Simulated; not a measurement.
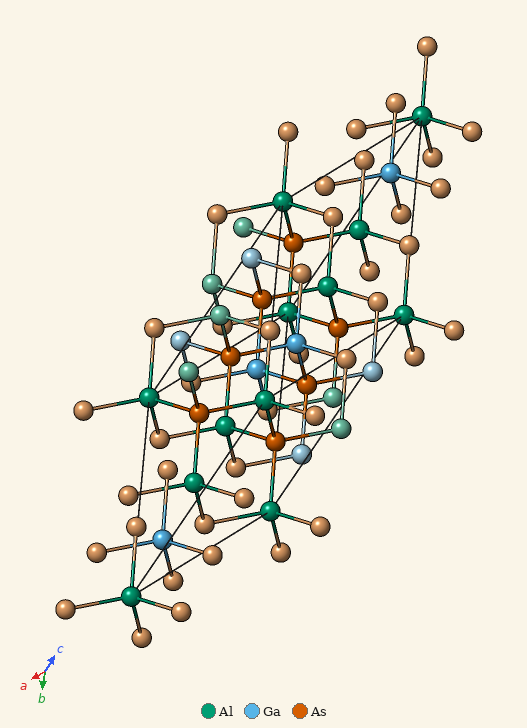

This ball-and-stick model is shown slightly off an axis. One simulation cell is outlined, and atoms on its boundary appear in each equivalent place. Every bond is drawn to its end, so some atoms lie outside the box, in fainter colours.

Full input:
```yaml
crystal:
  lattice:
    - [-2.027622, 2.027622, 14.3388692]
    - [2.027622, -2.027622, 14.3388692]
    - [2.027622, 2.027622, -14.3388692]
  atoms:
    - { symbol: Al, position: [0.0, 0.0, 0.0] }
    - { symbol: Al, position: [0.599806, 0.599806, 0.0] }
    - { symbol: Al, position: [0.400194, 0.400194, 0.0] }
    - { symbol: Ga, position: [0.19987, 0.19987, 0.0] }
    - { symbol: Ga, position: [0.80013, 0.80013, 0.0] }
    - { symbol: As, position: [0.649533, 0.149533, 0.5] }
    - { symbol: As, position: [0.25, 0.75, 0.5] }
    - { symbol: As, position: [0.850467, 0.350467, 0.5] }
    - { symbol: As, position: [0.450091, 0.950091, 0.5] }
    - { symbol: As, position: [0.049909, 0.549909, 0.5] }
basis:
  ecutwfc: 420
kpoints:
  mp_grid: { grid: [10, 10, 10] }
  band_path:
    path:
      - [[0.0, 0.0, 0.0], [0.0, 0.0, 0.5], [0.25, 0.25, 0.25], [0.0, 0.5, 0.0], [0.0, 0.0, 0.0], [0.5, 0.5, -0.5], [0.25499901, 0.74500099, -0.25499901]]
      - [[-0.25499901, 0.25499901, 0.25499901], [0.0, 0.0, 0.0]]
      - [[0.0, 0.0, 0.5], [-0.00999802, 0.00999802, 0.5]]
      - [[0.5, 0.5, -0.00999802], [0.5, 0.5, -0.5]]
    npoints: 14
hamiltonian:
  xc: pbe
scf:
  occupations: { method: gaussian, width: 0.02 }
  n_extra_bands: 25
output:
  forces: true
  stress: true
  eigenvalues: true
  populations: true
  dos: { projected: true, de: 0.02, nscf_kmesh: { grid: [15, 15, 15] } }
  bader: true
  write_density: true
  write_potential: true
  elf: true
  volumetric_format: npy
```
Run as:
```sh
dft run input.yaml --threads 4 --pin off --max-ram 8192MiB --backend cpu --events-out ev --progress --plain --runs-dir out
```

Method: DFT PBE, scalar-relativistic, plane waves, PAW; cutoff 420 eV, k-mesh 10×10×10, Gaussian smearing of 0.02 eV, no spin polarisation.

Q: Give the Bader charge of each element.

A: Al +1.94 e; Ga +0.68 e; As -1.94 to -0.67 e.

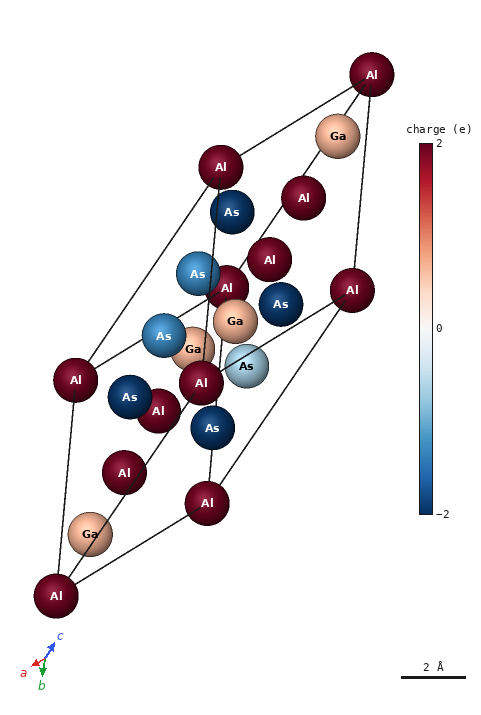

The atoms coloured by those charges.

The initial geometry was a structure type filled with these elements by a generator (whether the compound takes this form wasn't checked). Earlier steps of the study, as a rule a relaxation of our own, may have changed the cell and positions, so they can lie some per cent off the listed ones. It was the input of a calculation with the program.

Cost: the PBE single point behind this (10 atoms in its input) took 5.3 min (wall time) on 4 threads of Arm Neoverse V2, with a peak memory of 3.2 GiB. The host was shared, and the program was a development build.
